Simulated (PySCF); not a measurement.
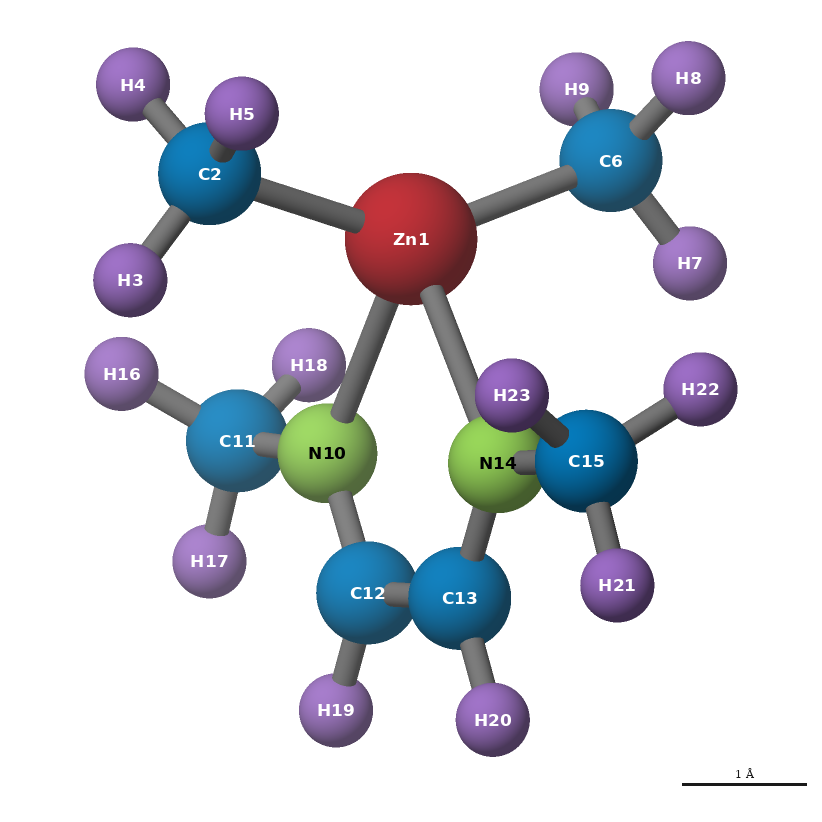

The atoms are numbered. The computed structure is the end point of a PBE0-D3(BJ)/def2-SVP optimisation. No frequency run is at hand to confirm it as a minimum.

List the bonds and their lengths. Leave out bonds to hydrogen.

```json
{"bond": "Zn1–C2", "length (Å)": "2.003"}
{"bond": "Zn1–C6", "length (Å)": "2.003"}
{"bond": "Zn1–N10", "length (Å)": "2.231"}
{"bond": "Zn1–N14", "length (Å)": "2.235"}
{"bond": "N10–C11", "length (Å)": "1.431"}
{"bond": "N10–C12", "length (Å)": "1.273"}
{"bond": "C12–C13", "length (Å)": "1.469"}
{"bond": "C13–N14", "length (Å)": "1.273"}
{"bond": "N14–C15", "length (Å)": "1.431"}
```

Time and hardware: the PBE0-D3(BJ)/def2-SVP geometry optimisation behind this (23 atoms in its input) took 2.6 min on 2 threads of Intel Xeon at 2.6 GHz, with a peak memory of 1.4 GiB. The host was shared with other jobs.
